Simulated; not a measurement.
## Electronic structure of H2S···CH2F2 (SMILES S.FCF) in real space

The calculation's input:

```
crystal:
  periodic: [false, false, false]
  atoms:
    - {symbol: S, position_ang: [-0.356177, -0.186250, -2.394925]}
    - {symbol: H, position_ang: [-0.087175, 1.000994, -1.829874]}
    - {symbol: H, position_ang: [0.710815, -0.756458, -1.813916]}
    - {symbol: F, position_ang: [0.918449, -0.759258, 2.755139]}
    - {symbol: C, position_ang: [-0.200035, -0.058863, 3.059201]}
    - {symbol: F, position_ang: [0.010692, 1.238554, 2.733021]}
    - {symbol: H, position_ang: [-1.027014, -0.441279, 2.456714]}
    - {symbol: H, position_ang: [-0.372519, -0.125286, 4.136370]}
basis:
  gaussian: {orbitals: "def2-TZVPPD.json"}
hamiltonian: {xc: pbe0, dispersion: d4}
output: {orbitals: {seedname: orbitals}}
```

Launched as:

```sh
dft run in.yaml --threads 4 --pin off --events-out ev --progress --plain --max-ram 9574MiB
```

Geometry: rigid move from PBE0-D4/def2-TZVP.

The calculation used an electronic-structure code, RKS PBE0-D4/def2-TZVPPD.

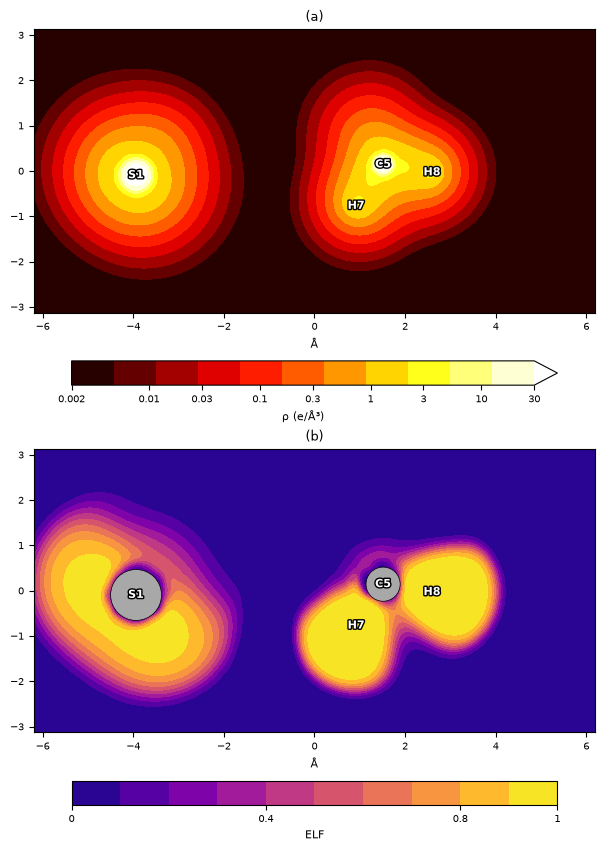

Figure 1. (a) total electron density; (b) electron localisation function on the plane of atoms H7, C5 and H8. Grey discs cover the atomic cores in the ELF map.

Question: What does the map show?

Answer: The plane passes through S, C and H nuclei.
C–H (1.09 Å): ρ is about 2.2 e/Å³ halfway; the ELF climbs to about 1 towards the hydrogen, as it does in any bond to H; an ordinary covalent bond to hydrogen.
The ELF also peaks beside S1, away from the bonds: lone-pair regions.

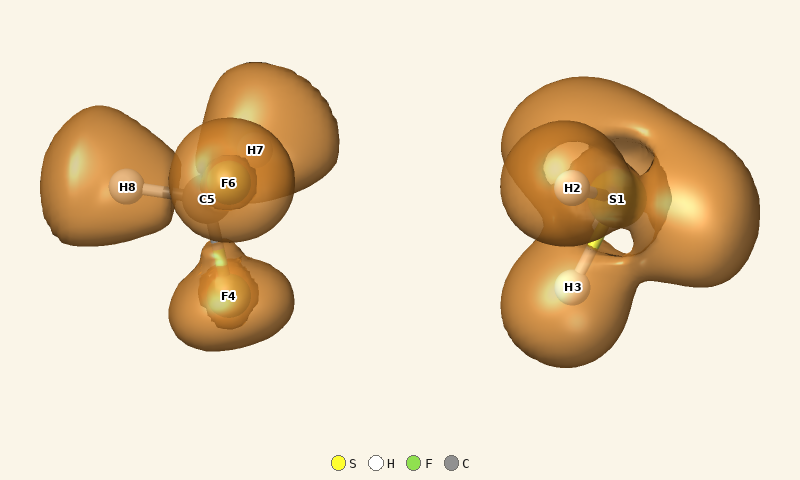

Figure 2. Isosurface of the ELF at 0.75 (orange), seen at an oblique angle. Core shells and regions of very low density are left out.

Question: Identify the bonds, lone pairs and shells in this picture.

Answer: The ELF exceeds this value in two regions around hydrogen nuclei, two regions on F in which the atom's valence shell and bonds are merged and one joined region spread over several atoms (H, S), in which their bonds and any lone pairs are merged. Along the contacts the grid gives the following. C–F (1.35 Å): the ELF peaks at about 0.85 between the atoms: a polar covalent bond.

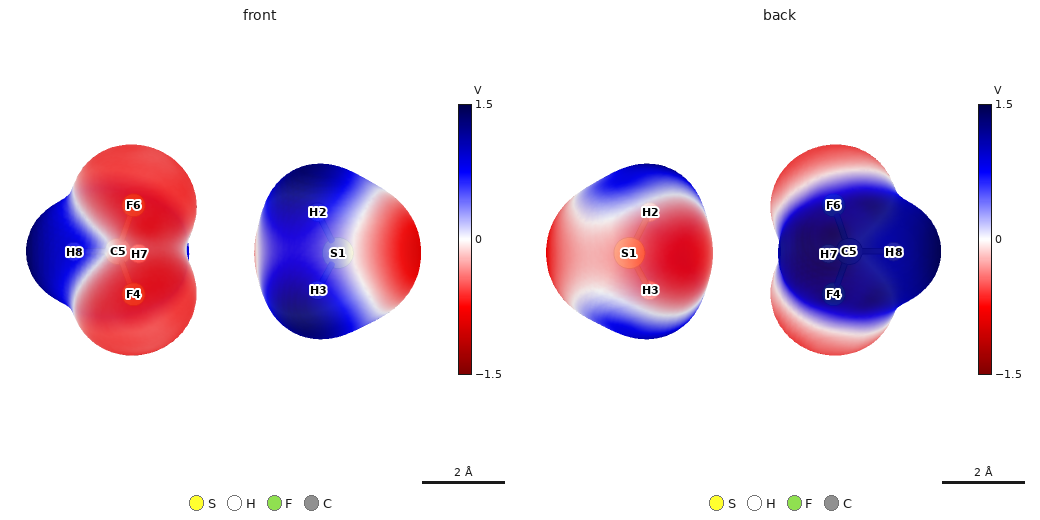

Figure 3. The electrostatic potential painted on the density surface at 0.002 e/bohr³, seen from the front and from behind; the colour scale runs from red (negative) to blue (positive).

Question: Where is the surface potential most negative and most positive?

Answer: The most negative region (about −0.8 V) lies over S1, the most positive (about +1.4 V) over H2, H3, H7 and H8.

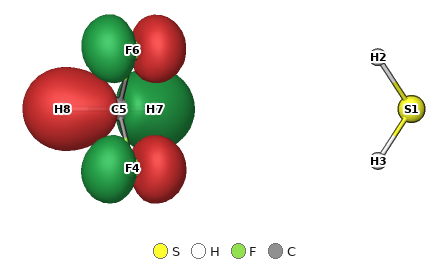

Figure 4. The HOMO−1 at ±0.15 Å⁻³ᐟ² (green and red are the two phases), seen across its widest extent.

Question: Describe this orbital and give its energy.

Answer: By Hirshfeld shares it lies mainly on F4 (about 25 %), F6 (about 25 %), C5 (about 25 %), H8 (about 15 %) and H7 (about 15 %). Its energy is −10.01 eV.

The PBE0-D4/def2-TZVPPD run behind this (8 atoms in its input) took 1.4 s of wall time on 4 threads of Intel Xeon Platinum 8581C. The host was shared, so the time is rough. The program was a development build.
